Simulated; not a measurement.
# BiB2As (ordered alloy, started on the zincblende lattice) (R3m): the gap up the ladder of methods

Aim: the gap of BiB2As (ordered alloy, started on the zincblende lattice) (R3m) at several levels of theory on one structure, with the time that each takes.

Method: density functionals, hybrids and G0W0, plane waves, PAW.

### Step 1. Set-up

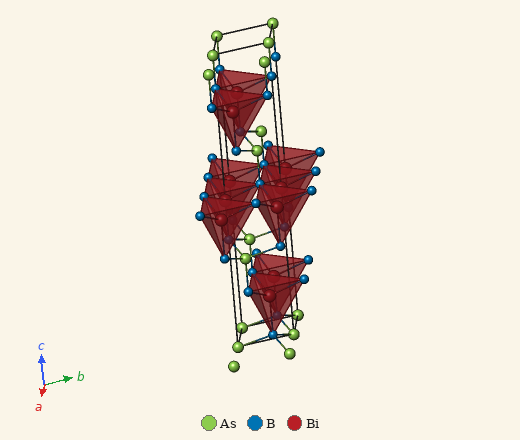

The cell as given, slightly off an axis (arsenic green, boron blue, bismuth red). 2×1×1 cells are drawn. This picture shows the conventional cell, with its axes. Bonds to atoms that aren't drawn are left out. Some periodic images of atoms are drawn too.

As a file:

```cif
data_structure
_symmetry_space_group_name_H-M 'P 1'
_symmetry_Int_Tables_number 1
_cell_length_a 6.3554
_cell_length_b 6.3554
_cell_length_c 6.3554
_cell_angle_alpha 33.424
_cell_angle_beta 33.424
_cell_angle_gamma 33.424
_cell_volume 69.36
loop_
_atom_site_label
_atom_site_type_symbol
_atom_site_fract_x
_atom_site_fract_y
_atom_site_fract_z
_atom_site_occupancy
As1 As 0.00183 0.00183 0.00183 1
B2 B 0.63272 0.63272 0.63272 1
Bi3 Bi 0.49928 0.49928 0.49928 1
B4 B 0.11617 0.11617 0.11617 1
```

The structure was relaxed with PBE. The runs that relaxed it are not among those shown. Spin-orbit coupling is left out unless a step names it. The default PAW set here is soft_2. Its files were made with PBE.

### Step 2. PBE on the 8×8×8 mesh

The cheap functional maps the bands first; the places of the edges decide which points the dearer methods must see.

This step: DFT, PBE, plane waves, PAW.

File input.yaml:

```yaml
crystal:
  lattice:
    - [1.8275361913, 1.055128512, 5.9947980028]
    - [-1.8275361913, 1.055128512, 5.9947980028]
    - [0.0, -2.110257024, 5.9947980028]
  atoms:
    - { symbol: As, position: [0.0018276711, 0.0018276711, 0.0018276711] }
    - { symbol: B, position: [0.6327170099, 0.6327170099, 0.6327170099] }
    - { symbol: Bi, position: [0.4992844593, 0.4992844593, 0.4992844593] }
    - { symbol: B, position: [0.1161708597, 0.1161708597, 0.1161708597] }
kpoints:
  mp_grid: { grid: [8, 8, 8] }
  band_path:
    path:
      - [[0.0, 0.0, 0.0], [-0.5, -0.5, -0.5], [-0.1875, -0.8125, -0.5]]
      - [[0.1875, -0.5, -0.1875], [0.0, -0.5, 0.0], [0.0, 0.0, 0.0], [0.34375, -0.34375, 0.0]]
      - [[0.0, -0.65625, -0.34375], [0.0, -0.5, -0.5], [0.0, 0.0, 0.0]]
    npoints: 10
hamiltonian:
  xc: pbe
scf:
  occupations: { method: fermi_dirac, width: 0.02 }
  n_extra_bands: 5
output:
  eigenvalues: true
  forces: true
  stress: true
  write_density: true
  write_potential: true
  elf: true
  volumetric_format: npy
```

Launch:

```console
$ dft run input.yaml --threads 4 --pin off --max-ram 17510MiB --backend cpu --events-out ev --progress --plain --runs-dir out
```

Numbers of over 12 decimals in the logs are rounded to 6 here.

Log:

```text
basis.fft_grid_basis auto: the FFT boxes are laid along the combinations [[1, -1, 0], [0, 1, 0], [0, -1, 1]] of the cell's own vectors, 3.655, 6.355 and 3.655 Å long. The dense box has 25×45×25 points. Along the cell's own vectors, as sized, it would have 45×45×45, 3.24 times as many. Of the 6 symmetry operations that the crystal satisfies within crystal.symmetry.tolerance (time reversal apart; of a slab, those that  [...]
scf.n_extra_bands = 5 over 18 filled bands (N_el = 36.0): the run solves 23 bands
Engine: dft, aarch64-unknown-linux-gnu
Pseudopotentials: kind: paw
Pseudopotential: As, paw, valence charge 15, recommended cutoff 420 eV (normal), As.paw
Pseudopotential: B, paw, valence charge 3, recommended cutoff 420 eV (normal), B.paw
Pseudopotential: Bi, paw, valence charge 15, recommended cutoff 420 eV (normal), Bi.paw
Functional definition: PBE
  parameter kappa = 0.804
  parameter beta = 0.066725
  exchange = pbe_x(kappa = kappa, mu = beta*pi^2/3)
  correlation = pbe_c(beta = beta)
Crystal: 4 atoms, lattice volume = 69.358 Å³
Basis set: ecut = 420 eV, 1347 PW (Γ), FFT grids on a1−a2, a2, −a2+a3, exchange–correlation on 50×90×50 points (8 copies of the dense FFT grid, shifted against one another)
Bands: 23, of which v1, the nominal top of the filled ones, is band 18 counted from 1 (17 counted from 0)
Symmetry: 6 space group operations
Space group: R3m (ITA 160), of the structure as read, at distance tolerance 4.1e-5 Å
k-points: 65 of 512 (time reversal used)
Non-local potential: As, projectors of the file, l = 0: 2, l = 1: 2, l = 2: 3, l = 3: 1
Non-local potential: B, projectors of the file, l = 0: 2, l = 1: 2, l = 2: 1
Non-local potential: Bi, projectors of the file, l = 0: 2, l = 1: 2, l = 2: 2, l = 3: 2
PAW form: soft (Blöchl's): semilocal exchange-correlation on the pseudo side does not see the compensation charge
PAW one-centre angular grid: As, 590 points (default); XC on 64 Gauss nodes
PAW one-centre angular grid: B, 110 points (default); XC on 64 Gauss nodes
PAW one-centre angular grid: Bi, 590 points (default); XC on 64 Gauss nodes
Initial density: superposition of atomic densities (neutral atoms: chi_scale 0, normalization atom), corrected by the library's trained network
Initial wavefunctions: pseudopotential atomic-orbital guess
Functional: x = pbe(κ = 0.804, μ = 0.219515), c = pbe(β = 0.066725)
SCF iter   1: F=—  HF=-17562.459889 eV  |F-HF|=—  |Δ(HF+E_count)|=         —  Δρ=3.07e-3  dr2=2.64e-2  ethr=1.77e-3  ⟨swp⟩=6.2  Hψ=7189  notcnv=0
preconditioner: auto → Resta (q_TF=auto, 2.446 Å⁻¹)  ε∞=4.4  [insulator: Δε(μ)=0.475 eV  Ē_g=9.721 eV  σ=0.020 eV  W_gap=1.00  n_scr=22 (ndim 8)  ℏωp=17.8 eV  f_vac=0.005  D(μ)=0.00/eV (n_scr^D=0)  ε∞_Penn≈4.4]
SCF iter   2: F=—  HF=-17562.453296 eV  |F-HF|=—  |Δ(HF+E_count)|=   6.59e-3  Δρ=1.34e-3  dr2=4.36e-3  ethr=7.33e-5  ⟨swp⟩=2.2  Hψ=2299  notcnv=0  defer=54
SCF iter   3: F=—  HF=-17562.452307 eV  |F-HF|=—  |Δ(HF+E_count)|=   9.88e-4  Δρ=5.17e-4  dr2=3.79e-4  ethr=1.21e-5  ⟨swp⟩=2.0  Hψ=2020  notcnv=0  defer=54
SCF iter   4: F=—  HF=-17562.452269 eV  |F-HF|=—  |Δ(HF+E_count)|=   3.84e-5  Δρ=1.54e-4  dr2=1.97e-5  ethr=1.05e-6  ⟨swp⟩=2.0  Hψ=2611  notcnv=0  defer=54
SCF iter   5: F=—  HF=-17562.452267 eV  |F-HF|=—  |Δ(HF+E_count)|=   1.68e-6  Δρ=6.97e-5  dr2=4.20e-6  ethr=5.48e-8  ⟨swp⟩=2.0  Hψ=2616  notcnv=0  defer=54
SCF iter   6: F=—  HF=-17562.452269 eV  |F-HF|=—  |Δ(HF+E_count)|=   1.42e-6  Δρ=2.01e-5  dr2=3.20e-7  ethr=1.17e-8  ⟨swp⟩=2.0  Hψ=2599  notcnv=0  defer=54
SCF iter   7: F=-17562.452269 eV  HF=-17562.452269 eV  |F-HF|=6.63e-9  |Δ(HF+E_count)|=   3.47e-7  Δρ=4.51e-6  dr2=1.84e-8  ethr=2.78e-10  ⟨swp⟩=13.8  Hψ=11073  notcnv=0
SCF 1 converged in 7 iterations: F = -17562.452269 eV  dr2 = 1.84e-8
[...]
NSCF: frozen V_eff on 73 k-points
SCF converged after 7 iterations
Free energy (F): -17562.452269 eV
Harris-Foulkes:  -17562.452269 eV  (|F-HF|=6.63e-9)
Internal energy: -17562.452268 eV  (E = F + TS)
E sigma→0 (E₀):  -17562.452269 eV
Entropy (-TS):   -0.000001 eV (-0.000 meV/atom)
Fermi energy:    11.177318 eV
--- Per-component energies (eV) ---
  E_band       = -308.417695
  E_kinetic    = 498.170143
  E_local      = -3328.215727  (includes V_loc(G=0)·N_el)
  E_nonlocal   = -85.731329
  E_hartree    = 1483.669519
  E_xc         = -291.206132
  E_vxc        = -295.700559  (∫ρ·V_xc dr)
  E_paw        = -12659.184114  (= ΣΔE_a)
  E_vpaw       = -64.281317  (= ΣTr[D̂ρ^β])
  E_aug_tail   = -0.000438  (compensation charges beyond the density's cutoff)
  E_ewald      = -3179.954191
  E_smearing   = -0.000001  (= −TS)
  E_closure    = 0.000000  (closes the sum)
  Σ components = -17562.452269   (vs F -17562.452269, Δ=0.00e0)
--- Forces (eV/Å), atoms counted from 1 ---
  atom   1  As     0.00000000    -0.00000000     0.00002090
  atom   2  B      0.00000000     0.00000000    -0.00120175
  atom   3  Bi     0.00000000    -0.00000000     0.00039188
  atom   4  B     -0.00000000    -0.00000000     0.00078155
  max |Σ_I F_I| component: 7.42e-6 eV/Å
--- Stress (GPa, compression-positive) ---
        0.004788       0.000000       0.000000
        0.000000       0.004788       0.000000
        0.000000      -0.000000       0.005631
  P = ⅓ Tr σ = 0.0051 GPa (0.051 kbar)
--- Band table (eV; the first three rows and the last of 65) ---
  k-point 0: bands = [... 14 lower, 8.5200, 10.3376, 11.0108, 11.0108, 11.4477, 12.5977, 13.4101, 13.4101, ... 1 higher]
  k-point 1: bands = [... 14 lower, 8.2360, 9.3641, 9.9505, 10.3865, 12.2765, 13.0770, 13.4863, 14.1448, ... 1 higher]
  k-point 2: bands = [... 14 lower, 6.9964, 7.6928, 8.8739, 9.4020, 12.3015, 13.4033, 13.8479, 15.4917, ... 1 higher]
  k-point 64: bands = [... 14 lower, 8.7143, 8.7143, 10.3635, 10.3635, 11.4293, 13.2107, 14.1704, 14.1704, ... 1 higher]
```

Run time: 5.6 s. Hardware: 4 threads of Arm Neoverse V1, shared host; peak memory 0.47 GiB.

This step gave:

```
pressure             : 0.005069 GPa
filled bands         : 18
gap                  : 0.3511 eV
valence top at       : Γ
conduction bottom at : F
least direct gap     : 0.4368 eV
```

The gap is indirect, with the least direct gap 0.09 eV higher.

### Step 3. PBE+SOC on the 8×8×8 mesh

Spin-orbit coupling can split or shift the edges; a non-collinear run measures by how much.

This step: DFT, PBE with spin-orbit coupling, plane waves, PAW.

input.yaml, the sections that differ from step 2:

```yaml
kpoints:
  mp_grid: { grid: [8, 8, 8] }
  band_path:
    path:
      - [0.0, 0.0, 0.0]
      - [-0.5, -0.5, -0.5]
      - [-0.1875, -0.8125, -0.5]
      - [0.1875, -0.5, -0.1875]
      - [0.0, -0.5, 0.0]
      - [0.34375, -0.34375, 0.0]
      - [0.0, -0.65625, -0.34375]
      - [0.0, -0.5, -0.5]
    npoints: 1
scf:
  occupations: { method: fermi_dirac, width: 0.02 }
  n_extra_bands: 10
magnetization:
  noncollinear: true
  spin_orbit: true
output:
  eigenvalues: true
  forces: true
  stress: true
# crystal, hamiltonian: as in step 2
```

Log:

```text
[...]
non-collinear run that drives no moment, with spin-orbit: no starting moment large enough to seed its density (crystal.atoms[].spin), no starting occupations that ask for one, no magnetisation constraint and no magnetic field, so the semilocal B_xc is pinned to zero
Crystal: 4 atoms, lattice volume = 69.358 Å³
Basis set: ecut = 420 eV, 1347 PW (Γ), FFT grids on a1−a3, a2−a3, a3, exchange–correlation on 50×50×90 points (8 copies of the dense FFT grid, shifted against one another)
Bands: 46, of which v1, the nominal top of the filled ones, is band 36 counted from 1 (35 counted from 0)
Symmetry: 6 space group operations + 6 with time reversal
[...]
k-points: 65 of 512 (time reversal used)
Projection manifold: j_resolved (fully-relativistic pseudo-atomic orbitals)
[...]
--- Forces (eV/Å), atoms counted from 1 ---
  atom   1  As     0.00000000    -0.00000000    -0.01073452
  atom   2  B      0.00000000     0.00000000     0.01673432
  atom   3  Bi     0.00000000     0.00000000    -0.01274725
  atom   4  B     -0.00000000    -0.00000000     0.00676453
  max |Σ_I F_I| component: 1.71e-5 eV/Å
--- Stress (GPa, compression-positive) ---
       -0.244620       0.000000       0.000000
        0.000000      -0.244620      -0.000000
        0.000000       0.000000      -0.068135
  P = ⅓ Tr σ = -0.1858 GPa (-1.858 kbar)
--- Band table (eV; the first three rows and the last of 65) ---
  k-point 0: bands = [... 32 lower, 10.8304, 10.8304, 11.1951, 11.1951, 11.4234, 11.4234, 12.5892, 12.5892, ... 6 higher]
  k-point 1: bands = [... 32 lower, 9.7721, 10.0909, 10.4292, 10.4879, 12.2395, 12.2538, 12.9985, 13.0493, ... 6 higher]
  k-point 2: bands = [... 32 lower, 8.5103, 8.9567, 9.4167, 9.4924, 12.2593, 12.2833, 13.3054, 13.4204, ... 6 higher]
  k-point 64: bands = [... 32 lower, 9.8702, 9.8702, 10.6194, 10.6194, 11.3995, 11.3995, 13.1957, 13.1957, ... 6 higher]
[key lines of the parts left out:]
SCF converged after 9 iterations
Magnetization: |M| = 0.0000 μB,  M = (+0.0000, +0.0000, +0.0000) μB
Free energy (F): -17604.310645 eV
Fermi energy:    11.257042 eV
```

Wall time 23 s (4 threads); peak memory 0.86 GiB; 89 s of CPU time.

Numbers from this step:

| Property | Result |
| --- | --- |
| pressure | -0.1858 GPa |
| gap | 0.1587 eV |
| valence top at | Γ |
| conduction bottom at | F |
| least direct gap | 0.2283 eV |

The gap stands −0.19 eV against PBE.

### Step 4. r2SCAN on the 8×8×8 mesh

r2SCAN sits between gradient functionals and hybrids in what it does to gaps, at little more than semilocal cost.

This step: DFT, r2SCAN, plane waves, PAW.

Edit input.yaml of step 3 so:

```diff
@@ -24,9 +24,6 @@
 hamiltonian:
-  xc: pbe
+  xc: r2scan
 scf:
-  occupations: { method: fermi_dirac, width: 0.02 }
-  n_extra_bands: 10
-magnetization:
-  noncollinear: true
-  spin_orbit: true
+  occupations: { method: fixed }
+  n_extra_bands: 5
 output:
```

Log:

```text
[...]
Crystal: 4 atoms, lattice volume = 69.358 Å³
Basis set: ecut = 500 eV, 1779 PW (Γ), FFT grids on a1−a3, a2−a3, a3, exchange–correlation on 108×108×192 points (64 copies of the dense FFT grid, shifted against one another)
Bands: 23, of which v1, the nominal top of the filled ones, is band 18 counted from 1 (17 counted from 0)
Symmetry: 6 space group operations
[...]
k-point 0: bands = [... 14 lower, 8.3059, 10.2696, 10.9838, 10.9838, 11.5313, 12.7381, 13.4865, 13.4865, ... 1 higher]
  k-point 1: bands = [... 14 lower, 8.0074, 9.2416, 9.8492, 10.3116, 12.3949, 13.2429, 13.6077, 14.2810, ... 1 higher]
  k-point 2: bands = [... 14 lower, 6.7452, 7.4352, 8.7100, 9.2634, 12.4108, 13.6070, 14.0231, 15.7269, ... 1 higher]
  k-point 64: bands = [... 14 lower, 8.5122, 8.5122, 10.2869, 10.2869, 11.5159, 13.3954, 14.3165, 14.3165, ... 1 higher]
[key lines of the parts left out:]
SCF converged after 7 iterations
Free energy (F): -17586.858276 eV
Fermi energy:    10.983818 eV
P = ⅓ Tr σ = -1.6484 GPa (-16.484 kbar)
```

It took 7.8 s on 4 threads; peak memory 0.53 GiB.

Numbers from this step:

```
pressure             : -1.648 GPa
gap                  : 0.4423 eV
valence top at       : Γ
conduction bottom at : F
least direct gap     : 0.5475 eV
```

The gap stands +0.09 eV against PBE.

### Step 5. HSE06 on the 6×6×6 mesh

The screened hybrid is the usual rung above semilocal functionals: a quarter of exact exchange, cut off beyond a few ångström.

This step: DFT, HSE06, plane waves, PAW.

Edit input.yaml of step 4 so:

```diff
@@ -11,3 +11,3 @@
 kpoints:
-  mp_grid: { grid: [8, 8, 8] }
+  mp_grid: { grid: [6, 6, 6] }
   band_path:
@@ -24,3 +24,3 @@
 hamiltonian:
-  xc: r2scan
+  xc: hse06
 scf:
@@ -30,3 +30 @@
   eigenvalues: true
-  forces: true
-  stress: true
```

Log:

```text
[...]
davidson cushion auto → on  (no smearing: the cushion is to keep the highest requested band from converging to the state above it; pin scf.eigensolver.cushion to override)
Crystal: 4 atoms, lattice volume = 69.358 Å³
Basis set: ecut = 420 eV, 1347 PW (Γ), FFT grids on a1−a3, a2−a3, a3
Bands: 23, of which v1, the nominal top of the filled ones, is band 18 counted from 1 (17 counted from 0)
Symmetry: 6 space group operations
[...]
Fermi energy:    10.739358 eV
[...]
--- Band table (eV; the first three rows and the last of 32) ---
  k-point 0: bands = [... 14 lower, 7.9854, 10.0010, 10.7394, 10.7394, 11.8032, 13.0952, 13.8026, 13.8026, ... 1 higher]
  k-point 1: bands = [... 14 lower, 7.4864, 8.1068, 9.2574, 9.6931, 12.7834, 13.7579, 13.9798, 15.0716, ... 1 higher]
  k-point 2: bands = [... 14 lower, 4.8330, 6.7423, 7.4748, 8.3864, 12.4199, 13.6778, 14.7884, 16.5158, ... 1 higher]
  k-point 31: bands = [... 14 lower, 8.2057, 8.2057, 10.0468, 10.0468, 11.7864, 13.6545, 14.6538, 14.6538, ... 1 higher]
[key lines of the parts left out:]
Free energy (F): -17567.688075 eV
```

Run time: 1.9 min. Hardware: 4 threads; peak memory 3.4 GiB.

Numbers from this step:

```yaml
gap: 0.8713 eV
valence_top_at: Γ
conduction_bottom_at: F
least_direct_gap: 1.064 eV
```

The gap stands +0.52 eV against PBE.

[end of part 1 of 2]

[Paths, hosts, dates, memory and timing lines, banners, echoed tables and standing remarks are left out of the program output.]

[Logs are printed without paths, hosts, clocks, repeated set-up lines and the standing remarks that a program may print on its own settings, such as how far it seeks lower states.]

[Runs of the session that timed out or met a known fault of the program may be left out.]

[Cells called generated may have been cut or substituted from an entry of the Crystallography Open Database or the Materials Project.]

[Hosts, paths, dates, database ids (printed as entryN), source tags and the programs' standing remarks are cut or masked in the printed files.]
